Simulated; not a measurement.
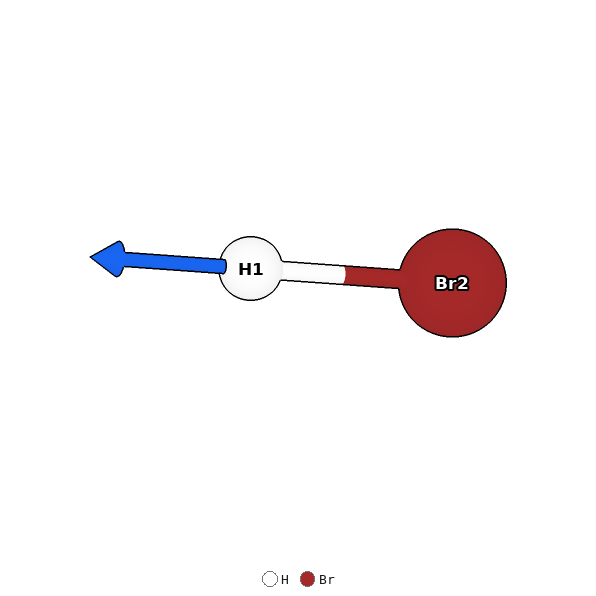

The arrows show one normal mode. Harmonic vibrations computed with RKS PBE0-D4/def2-TZVP at a stationary point of the same level.

### Describe the motion.

Mostly Br–H stretching.

### Estimate its harmonic wavenumber.

2668 cm⁻¹; it is mode 1 of 1 counted from the lowest.

The PBE0-D4/def2-TZVP vibrational analysis behind this (2 atoms in its input) took 2.2 s of wall time on 4 threads of Arm Neoverse V1. The host was shared, and the program was a development build.
